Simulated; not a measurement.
**Run report: Cu₃₀LiO₁₆, geometry relaxation (part 1 of 2)**

The run: geometry relaxation of Cu₃₀LiO₁₆ (defect cell, 47 atoms in the cell). Method and program: DFT, PBEsol, PAW, plane waves.

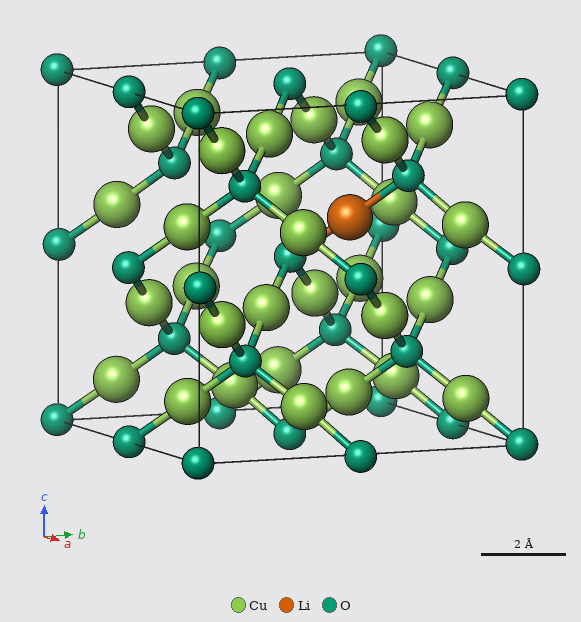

Fig. 1: The starting structure (ball-and-stick view of the cell of the calculation, seen slightly off an axis). An atom can appear more than once, as a periodic image.

### The input
```yaml
crystal:
  lattice:
    - [8.444739, 0.000000, 0.000000]
    - [0.000000, 8.444739, 0.000000]
    - [0.000000, 0.000000, 8.444739]
  atoms:
    - { symbol: Cu, position: [0.127574, 0.124080, 0.126658] }
    - { symbol: Cu, position: [0.125347, 0.126549, 0.625862] }
    - { symbol: Cu, position: [0.124858, 0.624395, 0.126463] }
    - { symbol: Cu, position: [0.124776, 0.625726, 0.624537] }
    - { symbol: Cu, position: [0.625390, 0.127305, 0.125252] }
    - { symbol: Cu, position: [0.626106, 0.125445, 0.624185] }
    - { symbol: Cu, position: [0.626837, 0.624796, 0.125311] }
    - { symbol: Cu, position: [0.373836, 0.381257, 0.127180] }
    - { symbol: Cu, position: [0.376687, 0.878434, 0.127095] }
    - { symbol: Cu, position: [0.377015, 0.873125, 0.623745] }
    - { symbol: Cu, position: [0.877693, 0.377210, 0.128425] }
    - { symbol: Cu, position: [0.876675, 0.375193, 0.625029] }
    - { symbol: Cu, position: [0.872920, 0.878653, 0.123853] }
    - { symbol: Cu, position: [0.877881, 0.874815, 0.620565] }
    - { symbol: Cu, position: [0.375563, 0.117256, 0.376664] }
    - { symbol: Cu, position: [0.375763, 0.124385, 0.872868] }
    - { symbol: Cu, position: [0.376749, 0.628215, 0.376606] }
    - { symbol: Cu, position: [0.379022, 0.624583, 0.872225] }
    - { symbol: Cu, position: [0.876760, 0.124088, 0.375843] }
    - { symbol: Cu, position: [0.873914, 0.124562, 0.872579] }
    - { symbol: Cu, position: [0.875151, 0.627199, 0.374619] }
    - { symbol: Cu, position: [0.877770, 0.627123, 0.876872] }
    - { symbol: Cu, position: [0.119794, 0.374040, 0.378561] }
    - { symbol: Cu, position: [0.126195, 0.373663, 0.875430] }
    - { symbol: Cu, position: [0.128741, 0.874997, 0.374849] }
    - { symbol: Cu, position: [0.123795, 0.874437, 0.877791] }
    - { symbol: Cu, position: [0.620960, 0.372007, 0.379222] }
    - { symbol: Cu, position: [0.624668, 0.380335, 0.875370] }
    - { symbol: Cu, position: [0.628390, 0.874586, 0.375962] }
    - { symbol: Cu, position: [0.626806, 0.874054, 0.875133] }
    - { symbol: Li, position: [0.624908, 0.628596, 0.624030], spin: 0.25 }
    - { symbol: O, position: [0.998036, 0.997182, 0.002042] }
    - { symbol: O, position: [0.000908, 0.002227, 0.502875] }
    - { symbol: O, position: [0.997188, 0.499830, 0.993920] }
    - { symbol: O, position: [0.003526, 0.497666, 0.501127] }
    - { symbol: O, position: [0.501864, 0.000279, 0.001193] }
    - { symbol: O, position: [0.501941, 0.998261, 0.499148] }
    - { symbol: O, position: [0.496182, 0.498951, 0.996862] }
    - { symbol: O, position: [0.500597, 0.498405, 0.503935], spin: 0.25 }
    - { symbol: O, position: [0.253618, 0.247730, 0.251837] }
    - { symbol: O, position: [0.253062, 0.248789, 0.753644], spin: 0.25 }
    - { symbol: O, position: [0.246333, 0.748073, 0.249188] }
    - { symbol: O, position: [0.249066, 0.750634, 0.751671] }
    - { symbol: O, position: [0.752136, 0.250571, 0.249536] }
    - { symbol: O, position: [0.749350, 0.249959, 0.748909] }
    - { symbol: O, position: [0.749273, 0.749896, 0.249685] }
    - { symbol: O, position: [0.752065, 0.753712, 0.752066], spin: 0.25 }
  symmetry: { detect: false }
kpoints:
  mp_grid: { grid: [1, 1, 1], shift: [0.25, 0.25, 0.25] }
hamiltonian:
  xc: pbesol
magnetization:
  spin_polarized: true
scf:
  occupations: { method: fermi_dirac, width: 0.01 }
relax:
  f_tol: 0.03
  max_steps: 80
  escape_saddle: false
  adjacent_minimum: "off"
output:
  forces: true
  eigenvalues: true
  populations: true
  write_density: true
  write_potential: true
  elf: true
  volumetric_format: npy
```

Machine: 1 × NVIDIA H100 80GB HBM3, 4 threads of AMD EPYC, 45 GiB of memory available, shared host.

Command:
```bash
dft run in.yaml --threads 4 --pin off --max-ram 42750MiB --runs-dir r --events-out ev --progress --plain --backend cuda --devices 0, --max-vram 37GiB
```

### Output
```
Pseudopotentials: kind: paw
Functional definition: PBEsol
  exchange = pbesol_x
  correlation = pbesol_c
Crystal: 47 atoms, lattice volume = 602.225 Å³
Basis set: ecut = 420 eV, 11753 PW (Γ), exchange–correlation on 120×120×120 points (8 copies of the dense FFT grid, shifted against one another)
Bands: 402, of which v1, the nominal top of the filled ones, is band 335 counted from 1 (334 counted from 0)
Symmetry: 1 space group operations
k-points: 1
Non-local potential: Cu, projectors of the file, l = 0: 3, l = 1: 2, l = 2: 3, l = 3: 1
Non-local potential: Li, projectors of the file, l = 0: 3, l = 1: 2, l = 2: 1
Non-local potential: O, projectors of the file, l = 0: 2, l = 1: 2, l = 2: 1
PAW form: soft (Blöchl's): semilocal exchange-correlation on the pseudo side does not see the compensation charge
PAW frozen core: Cu, regenerated for the run's functional, and the local potential with it (the file was generated under x = pbe(κ = 0.804, μ = 0.2195149727645171), c = pbe(β = 0.06672455060314922))
PAW frozen core: O, regenerated for the run's functional, and the local potential with it (the file was generated under x = pbe(κ = 0.804, μ = 0.2195149727645171), c = pbe(β = 0.06672455060314922))
PAW one-centre angular grid: Cu, 590 points (default); XC on 64 Gauss nodes
PAW one-centre angular grid: Li, 110 points (default); XC on 64 Gauss nodes
PAW one-centre angular grid: O, 110 points (default); XC on 64 Gauss nodes
Initial density: superposition of atomic densities (chi_scale 0.1, normalization cell, long waves kept (reshape's long-wave potential 0.25 eV rms))
Starting moments: Σ|m| = 1 μB on 4 of 47 sites
Initial wavefunctions: pseudopotential atomic-orbital guess
Functional: x = pbesol(κ = 0.804, μ = 0.12345679012345678), c = pbesol(β = 0.046)
SCF iter   1: F=—  HF=-206820.372982 eV  |F-HF|=—  |Δ(HF+E_count)|=         —  Δρ=4.24e-2 (↑4.21e-2 ↓4.24e-2)  dr2=2.52e1  dr2_m=2.22e-1  M=0.408 μB ∫|m|=0.523 μB  β_m=0.30  ethr=3.10e-3  ⟨swp⟩=4.5  Hψ=2401  notcnv=0  defer=60
preconditioner: auto → Kerker (q_TF=auto, 2.777 Å⁻¹)  [metal: Δε(μ)=0.017 eV  Ē_g=9.722 eV  σ=0.010 eV  W_gap=0.41  n_scr=202 (ndim 8)  ℏωp=31.3 eV  f_vac=0.030  D(μ)=41.66/eV (n_scr^D=460)]
spin=Collinear: Kerker preconditioning applied to the charge; magnetization (m = ρ↑ − ρ↓) channel mixes plain (no charge-response kernel on spin).
SCF iter   2: F=—  HF=-206818.353560 eV  |F-HF|=—  |Δ(HF+E_count)|=    2.02e0  Δρ=2.27e-2 (↑2.23e-2 ↓2.27e-2)  dr2=7.19e0  dr2_m=1.22e-1  M=0.439 μB ∫|m|=0.535 μB  β_m=0.30  ethr=3.10e-3  ⟨swp⟩=2.0  Hψ=944  notcnv=0  defer=116
SCF iter   3: F=—  HF=-206818.373266 eV  |F-HF|=—  |Δ(HF+E_count)|=   1.97e-2  Δρ=1.34e-2 (↑1.10e-2 ↓1.34e-2)  dr2=2.70e0  dr2_m=7.41e-2  M=0.563 μB ∫|m|=0.640 μB  β_m=0.30  ethr=1.07e-3  ⟨swp⟩=2.0  Hψ=1120  notcnv=0  defer=116
SCF iter   4: F=—  HF=-206818.317251 eV  |F-HF|=—  |Δ(HF+E_count)|=   5.60e-2  Δρ=8.97e-3 (↑7.04e-3 ↓8.97e-3)  dr2=1.36e0  dr2_m=4.32e-2  M=0.642 μB ∫|m|=0.712 μB  β_m=0.30  ethr=4.03e-4  ⟨swp⟩=2.0  Hψ=940  notcnv=0  defer=120
SCF iter   5: F=—  HF=-206817.887779 eV  |F-HF|=—  |Δ(HF+E_count)|=   4.29e-1  Δρ=5.67e-3 (↑5.67e-3 ↓5.07e-3)  dr2=4.42e-1  dr2_m=2.96e-2  M=0.757 μB ∫|m|=0.820 μB  β_m=0.30  ethr=2.03e-4  ⟨swp⟩=2.0  Hψ=1120  notcnv=0  defer=120
SCF iter   6: F=—  HF=-206817.932359 eV  |F-HF|=—  |Δ(HF+E_count)|=   4.46e-2  Δρ=3.96e-3 (↑3.96e-3 ↓2.77e-3)  dr2=1.75e-1  dr2_m=1.77e-2  M=0.800 μB ∫|m|=0.863 μB  β_m=0.30  ethr=6.61e-5  ⟨swp⟩=2.5  Hψ=1060  notcnv=0  defer=120
SCF iter   7: F=—  HF=-206818.021688 eV  |F-HF|=—  |Δ(HF+E_count)|=   8.93e-2  Δρ=3.16e-3 (↑3.16e-3 ↓2.02e-3)  dr2=1.17e-1  dr2_m=1.21e-2  M=0.850 μB ∫|m|=0.915 μB  β_m=0.30  ethr=2.62e-5  ⟨swp⟩=3.0  Hψ=1015  notcnv=0  defer=120
SCF iter   8: F=—  HF=-206818.016987 eV  |F-HF|=—  |Δ(HF+E_count)|=   4.70e-3  Δρ=2.38e-3 (↑2.38e-3 ↓1.33e-3)  dr2=6.40e-2  dr2_m=7.79e-3  M=0.882 μB ∫|m|=0.949 μB  β_m=0.30  ethr=1.74e-5  ⟨swp⟩=3.0  Hψ=1198  notcnv=0  defer=118
Mixer restart at iter 8: flushing history
spin-set hold released at iteration 8 (site moments contracting): the magnetisation degrees of freedom join the quasi-Newton model from the next iteration; the mixer history was flushed
SCF iter   9: F=—  HF=-206818.014360 eV  |F-HF|=—  |Δ(HF+E_count)|=   2.63e-3  Δρ=1.49e-3 (↑1.49e-3 ↓9.99e-4)  dr2=2.93e-2  dr2_m=5.30e-3  M=0.906 μB ∫|m|=0.976 μB  β_m=0.57  ethr=9.57e-6  ⟨swp⟩=2.0  Hψ=847  notcnv=0  defer=118
SCF iter  10: F=—  HF=-206818.019820 eV  |F-HF|=—  |Δ(HF+E_count)|=   5.46e-3  Δρ=1.08e-3 (↑1.08e-3 ↓9.53e-4)  dr2=2.44e-2  dr2_m=9.42e-4  M=0.949 μB ∫|m|=1.033 μB  β_m=0.51  ethr=4.38e-6  ⟨swp⟩=2.5  Hψ=1379  notcnv=0  defer=118
SCF iter  11: F=—  HF=-206818.024833 eV  |F-HF|=—  |Δ(HF+E_count)|=   5.01e-3  Δρ=8.76e-4 (↑4.83e-4 ↓8.76e-4)  dr2=1.23e-2  dr2_m=4.91e-4  M=0.957 μB ∫|m|=1.047 μB  β_m=0.63  ethr=3.65e-6  ⟨swp⟩=2.0  Hψ=1368  notcnv=0  defer=118
SCF iter  12: F=—  HF=-206818.007503 eV  |F-HF|=—  |Δ(HF+E_count)|=   1.73e-2  Δρ=1.06e-3 (↑8.09e-4 ↓1.06e-3)  dr2=1.81e-2  dr2_m=1.64e-4  M=0.962 μB ∫|m|=1.059 μB  β_m=0.63  ethr=1.83e-6  ⟨swp⟩=2.0  Hψ=1387  notcnv=0  defer=118
SCF iter  13: F=—  HF=-206818.005150 eV  |F-HF|=—  |Δ(HF+E_count)|=   2.35e-3  Δρ=2.87e-4 (↑2.33e-4 ↓2.87e-4)  dr2=3.44e-3  dr2_m=3.06e-5  M=0.964 μB ∫|m|=1.065 μB  β_m=0.63  ethr=1.83e-6  ⟨swp⟩=2.0  Hψ=1008  notcnv=0  defer=118
SCF iter  14: F=—  HF=-206818.004935 eV  |F-HF|=—  |Δ(HF+E_count)|=   2.15e-4  Δρ=3.53e-4 (↑2.65e-4 ↓3.53e-4)  dr2=3.20e-3  dr2_m=2.11e-5  M=0.966 μB ∫|m|=1.070 μB  β_m=0.53  ethr=5.14e-7  ⟨swp⟩=2.5  Hψ=1224  notcnv=0  defer=116
SCF iter  15: F=—  HF=-206818.004640 eV  |F-HF|=—  |Δ(HF+E_count)|=   2.95e-4  Δρ=1.42e-4 (↑9.86e-5 ↓1.42e-4)  dr2=8.41e-4  dr2_m=1.49e-5  M=0.968 μB ∫|m|=1.073 μB  β_m=0.55  ethr=4.79e-7  ⟨swp⟩=2.0  Hψ=1072  notcnv=0  defer=116
SCF iter  16: F=—  HF=-206818.004560 eV  |F-HF|=—  |Δ(HF+E_count)|=   8.01e-5  Δρ=1.21e-4 (↑1.06e-4 ↓1.21e-4)  dr2=2.79e-4  dr2_m=1.40e-5  M=0.968 μB ∫|m|=1.074 μB  β_m=0.49  ethr=1.26e-7  ⟨swp⟩=2.0  Hψ=1102  notcnv=0  defer=116
SCF iter  17: F=—  HF=-206818.004550 eV  |F-HF|=—  |Δ(HF+E_count)|=   1.04e-5  Δρ=1.08e-4 (↑8.35e-5 ↓1.08e-4)  dr2=1.97e-4  dr2_m=7.42e-6  M=0.967 μB ∫|m|=1.073 μB  β_m=0.41  ethr=4.17e-8  ⟨swp⟩=2.0  Hψ=1350  notcnv=0  defer=116
SCF iter  18: F=—  HF=-206818.004524 eV  |F-HF|=—  |Δ(HF+E_count)|=   2.59e-5  Δρ=4.54e-5 (↑4.54e-5 ↓2.98e-5)  dr2=3.07e-5  dr2_m=4.48e-6  M=0.967 μB ∫|m|=1.072 μB  β_m=0.66  ethr=2.95e-8  ⟨swp⟩=2.0  Hψ=994  notcnv=0  defer=116
SCF iter  19: F=—  HF=-206818.004538 eV  |F-HF|=—  |Δ(HF+E_count)|=   1.45e-5  Δρ=7.08e-5 (↑5.64e-5 ↓7.08e-5)  dr2=6.72e-5  dr2_m=1.39e-6  M=0.966 μB ∫|m|=1.071 μB  β_m=0.47  ethr=3.36e-9  ⟨swp⟩=15.0  Hψ=7532  notcnv=0
SCF iter  20: F=-206818.004523 eV  HF=-206818.004529 eV  |F-HF|=5.99e-6  |Δ(HF+E_count)|=   9.68e-6  Δρ=1.58e-5 (↑1.15e-5 ↓1.58e-5)  dr2=7.11e-6  dr2_m=1.17e-7  M=0.966 μB ∫|m|=1.070 μB  ethr=3.36e-9  ⟨swp⟩=7.0  Hψ=5865  notcnv=0
relax step   1: F+E_penalty+E_count = -206818.00452280 eV  Δ(F+E_penalty+E_count) = +0.000e0 eV  max|allowed force component| = 9.855e-1 eV/Å  Δτ_max = 0.0000 Å  (20 SCF iters, dr2 threshold 2.25e-5 eV, accepted)
Initial density: handed on by an earlier stage of this run
Starting moments: Σ|m| = 1 μB on 4 of 47 sites; this step starts from the density that it was given
Initial wavefunctions: those handed on with the density
preconditioner: auto → Resta (q_TF=auto, 2.777 Å⁻¹)  ε∞=10.9  [insulator: Δε(μ)=0.081 eV  Ē_g=9.950 eV  σ=0.010 eV  W_gap=0.97  n_scr=202 (ndim 8)  ℏωp=31.3 eV  f_vac=0.046  D(μ)=3.40/eV (n_scr^D=6)  ε∞_Penn≈10.9]
spin=Collinear: Resta preconditioning applied to the charge; magnetization (m = ρ↑ − ρ↓) channel mixes plain (no charge-response kernel on spin).
relax step   2: F+E_penalty+E_count = -206818.24625427 eV  Δ(F+E_penalty+E_count) = -2.417e-1 eV  max|allowed force component| = 6.592e-1 eV/Å  Δτ_max = 0.0348 Å  (8 SCF iters, dr2 threshold 6.07e-5 eV, accepted)
preconditioner: auto → Resta (q_TF=auto, 2.777 Å⁻¹)  ε∞=10.9  [insulator: Δε(μ)=0.076 eV  Ē_g=9.943 eV  σ=0.010 eV  W_gap=0.96  n_scr=202 (ndim 8)  ℏωp=31.3 eV  f_vac=0.051  D(μ)=4.22/eV (n_scr^D=18)  ε∞_Penn≈10.9]
spin=Collinear: Resta preconditioning applied to the charge; magnetization (m = ρ↑ − ρ↓) channel mixes plain (no charge-response kernel on spin).
relax step   3: F+E_penalty+E_count = -206818.49442812 eV  Δ(F+E_penalty+E_count) = -2.482e-1 eV  max|allowed force component| = 1.260e-1 eV/Å  Δτ_max = 0.1675 Å  (12 SCF iters, dr2 threshold 2.72e-5 eV, accepted)
preconditioner: auto → Resta (q_TF=auto, 2.777 Å⁻¹)  ε∞=10.9  [insulator: Δε(μ)=0.081 eV  Ē_g=9.944 eV  σ=0.010 eV  W_gap=0.97  n_scr=202 (ndim 8)  ℏωp=31.3 eV  f_vac=0.052  D(μ)=3.39/eV (n_scr^D=6)  ε∞_Penn≈10.9]
spin=Collinear: Resta preconditioning applied to the charge; magnetization (m = ρ↑ − ρ↓) channel mixes plain (no charge-response kernel on spin).
relax step   4: F+E_penalty+E_count = -206818.50268894 eV  Δ(F+E_penalty+E_count) = -8.261e-3 eV  max|allowed force component| = 4.755e-2 eV/Å  Δτ_max = 0.0310 Å  (11 SCF iters, dr2 threshold 9.93e-7 eV, accepted)
preconditioner: auto → Resta (q_TF=auto, 2.777 Å⁻¹)  ε∞=10.9  [insulator: Δε(μ)=0.081 eV  Ē_g=9.942 eV  σ=0.010 eV  W_gap=0.97  n_scr=202 (ndim 8)  ℏωp=31.3 eV  f_vac=0.052  D(μ)=3.41/eV (n_scr^D=6)  ε∞_Penn≈10.9]
spin=Collinear: Resta preconditioning applied to the charge; magnetization (m = ρ↑ − ρ↓) channel mixes plain (no charge-response kernel on spin).
SCF iter  11: F=—  HF=-206818.504023 eV  |F-HF|=—  |Δ(HF+E_count)|=   1.75e-7  Δρ=3.19e-6 (↑3.00e-6 ↓3.19e-6)  dr2=2.01e-7  dr2_m=1.16e-9  M=0.966 μB ∫|m|=1.068 μB  β_m=0.45  ethr=3.92e-10  ⟨swp⟩=2.0  Hψ=1095  notcnv=0  defer=122
SCF iter  12: F=—  HF=-206818.504023 eV  |F-HF|=—  |Δ(HF+E_count)|=   4.08e-8  Δρ=3.54e-6 (↑2.44e-6 ↓3.54e-6)  dr2=1.69e-7  dr2_m=3.73e-9  M=0.966 μB ∫|m|=1.068 μB  β_m=0.38  ethr=1.49e-11  ⟨swp⟩=15.0  Hψ=7042  notcnv=0
SCF iter  13: F=-206818.504023 eV  HF=-206818.504023 eV  |F-HF|=2.12e-9  |Δ(HF+E_count)|=   1.32e-8  Δρ=1.11e-6 (↑1.01e-6 ↓1.11e-6)  dr2=3.29e-8  dr2_m=4.67e-10  M=0.966 μB ∫|m|=1.068 μB  ethr=1.49e-11  ⟨swp⟩=5.0  Hψ=4140  notcnv=0
SCF 5 converged in 13 iterations: F = -206818.504023 eV  dr2 = 3.29e-8
  greatest PAW one-centre occupation: 1.000 electrons in one spin orbital (limit 2), on the Cu atom at site 5 (counted from 0), in its partial waves of l = 0
relax step   5: F+E_penalty+E_count = -206818.50402329 eV  Δ(F+E_penalty+E_count) = -1.334e-3 eV  max|allowed force component| = 7.342e-2 eV/Å  Δτ_max = 0.0417 Å  (13 SCF iters, accepted)
SCF iter   1: F=—  HF=-206818.502946 eV  |F-HF|=—  |Δ(HF+E_count)|=         —  Δρ=1.71e-3 (↑1.67e-3 ↓1.71e-3)  dr2=2.17e-2  dr2_m=1.81e-3  M=0.966 μB ∫|m|=1.070 μB  β_m=0.30  ethr=2.72e-5  ⟨swp⟩=3.0  Hψ=1396  notcnv=0  defer=122
preconditioner: auto → Resta (q_TF=auto, 2.777 Å⁻¹)  ε∞=10.9  [insulator: Δε(μ)=0.081 eV  Ē_g=9.944 eV  σ=0.010 eV  W_gap=0.97  n_scr=202 (ndim 8)  ℏωp=31.3 eV  f_vac=0.052  D(μ)=3.36/eV (n_scr^D=6)  ε∞_Penn≈10.9]
spin=Collinear: Resta preconditioning applied to the charge; magnetization (m = ρ↑ − ρ↓) channel mixes plain (no charge-response kernel on spin).
SCF iter   2: F=—  HF=-206818.501639 eV  |F-HF|=—  |Δ(HF+E_count)|=   1.31e-3  Δρ=1.15e-3 (↑1.14e-3 ↓1.15e-3)  dr2=7.70e-3  dr2_m=9.43e-4  M=0.966 μB ∫|m|=1.070 μB  β_m=0.50  ethr=3.24e-6  ⟨swp⟩=2.0  Hψ=1362  notcnv=0  defer=122
SCF iter   3: F=—  HF=-206818.509147 eV  |F-HF|=—  |Δ(HF+E_count)|=   7.51e-3  Δρ=7.90e-4 (↑5.60e-4 ↓7.90e-4)  dr2=7.76e-3  dr2_m=2.48e-4  M=0.966 μB ∫|m|=1.068 μB  β_m=0.43  ethr=1.15e-6  ⟨swp⟩=2.0  Hψ=1279  notcnv=0  defer=122
SCF iter   4: F=—  HF=-206818.515075 eV  |F-HF|=—  |Δ(HF+E_count)|=   5.93e-3  Δρ=3.72e-4 (↑2.35e-4 ↓3.72e-4)  dr2=1.43e-3  dr2_m=6.82e-5  M=0.966 μB ∫|m|=1.068 μB  β_m=0.39  ethr=1.15e-6  ⟨swp⟩=2.0  Hψ=1319  notcnv=0  defer=122
SCF iter   5: F=—  HF=-206818.501660 eV  |F-HF|=—  |Δ(HF+E_count)|=   1.34e-2  Δρ=1.32e-4 (↑9.54e-5 ↓1.32e-4)  dr2=2.36e-4  dr2_m=4.89e-6  M=0.966 μB ∫|m|=1.068 μB  β_m=0.36  ethr=2.14e-7  ⟨swp⟩=2.0  Hψ=1111  notcnv=0  defer=122
SCF iter   6: F=—  HF=-206818.501631 eV  |F-HF|=—  |Δ(HF+E_count)|=   2.91e-5  Δρ=6.26e-5 (↑4.64e-5 ↓6.26e-5)  dr2=7.51e-5  dr2_m=1.51e-6  M=0.966 μB ∫|m|=1.068 μB  β_m=0.53  ethr=3.53e-8  ⟨swp⟩=2.0  Hψ=1111  notcnv=0  defer=122
SCF iter   7: F=—  HF=-206818.507725 eV  |F-HF|=—  |Δ(HF+E_count)|=   6.09e-3  Δρ=5.11e-5 (↑4.39e-5 ↓5.11e-5)  dr2=4.64e-5  dr2_m=2.83e-7  M=0.966 μB ∫|m|=1.068 μB  β_m=0.41  ethr=1.12e-8  ⟨swp⟩=2.0  Hψ=1083  notcnv=0  defer=122
SCF iter   8: F=—  HF=-206818.507718 eV  |F-HF|=—  |Δ(HF+E_count)|=   7.36e-6  Δρ=1.57e-5 (↑1.36e-5 ↓1.57e-5)  dr2=5.75e-6  dr2_m=1.01e-7  M=0.966 μB ∫|m|=1.068 μB  β_m=0.45  ethr=6.93e-9  ⟨swp⟩=2.0  Hψ=1106  notcnv=0  defer=122
SCF iter   9: F=—  HF=-206818.507718 eV  |F-HF|=—  |Δ(HF+E_count)|=   2.73e-7  Δρ=1.21e-5 (↑1.05e-5 ↓1.21e-5)  dr2=2.98e-6  dr2_m=3.64e-8  M=0.966 μB ∫|m|=1.068 μB  β_m=0.51  ethr=8.60e-10  ⟨swp⟩=2.0  Hψ=1097  notcnv=0  defer=122
SCF iter  10: F=—  HF=-206818.507718 eV  |F-HF|=—  |Δ(HF+E_count)|=   2.08e-7  Δρ=1.18e-5 (↑9.04e-6 ↓1.18e-5)  dr2=1.97e-6  dr2_m=2.49e-8  M=0.966 μB ∫|m|=1.068 μB  β_m=0.41  ethr=4.46e-10  ⟨swp⟩=2.0  Hψ=1119  notcnv=0  defer=122
SCF iter  11: F=—  HF=-206818.507718 eV  |F-HF|=—  |Δ(HF+E_count)|=   2.23e-7  Δρ=3.36e-6 (↑3.13e-6 ↓3.36e-6)  dr2=2.81e-7  dr2_m=8.84e-10  M=0.966 μB ∫|m|=1.068 μB  β_m=0.41  ethr=2.94e-10  ⟨swp⟩=2.0  Hψ=1054  notcnv=0  defer=122
SCF iter  12: F=—  HF=-206818.507718 eV  |F-HF|=—  |Δ(HF+E_count)|=   4.89e-8  Δρ=2.42e-6 (↑1.89e-6 ↓2.42e-6)  dr2=1.14e-7  dr2_m=2.14e-9  M=0.966 μB ∫|m|=1.068 μB  β_m=0.41  ethr=1.49e-11  ⟨swp⟩=15.0  Hψ=6930  notcnv=0
SCF iter  13: F=-206818.507718 eV  HF=-206818.507718 eV  |F-HF|=2.35e-8  |Δ(HF+E_count)|=   4.54e-9  Δρ=1.28e-6 (↑1.18e-6 ↓1.28e-6)  dr2=5.04e-8  dr2_m=4.14e-10  M=0.966 μB ∫|m|=1.068 μB  ethr=1.49e-11  ⟨swp⟩=6.0  Hψ=4160  notcnv=0
SCF 6 converged in 13 iterations: F = -206818.507718 eV  dr2 = 5.04e-8
  greatest PAW one-centre occupation: 1.000 electrons in one spin orbital (limit 2), on the Cu atom at site 3 (counted from 0), in its partial waves of l = 0
relax step   6: F+E_penalty+E_count = -206818.50771760 eV  Δ(F+E_penalty+E_count) = -3.694e-3 eV  max|allowed force component| = 2.017e-2 eV/Å  Δτ_max = 0.0388 Å  (13 SCF iters, accepted)
```

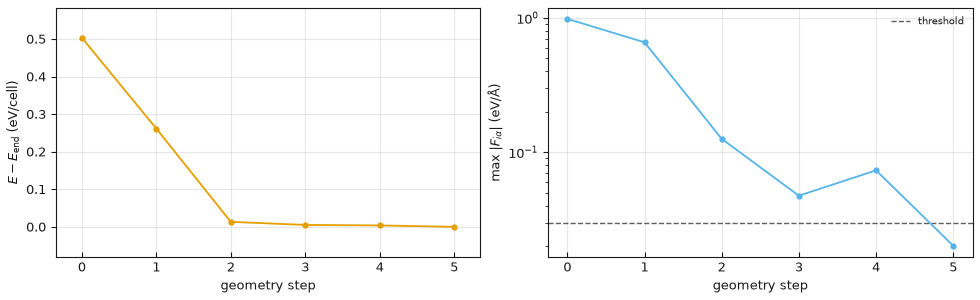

Fig. 2: Progress of the relaxation, step by step (the first geometry is step 0 here and step 1 in the log).

Time and hardware: the PBEsol relaxation behind this (47 atoms in its input) took 11 s on one NVIDIA H100 GPU, with 4 threads of AMD EPYC 7R13. The machine was shared with other jobs. The program was a development build.
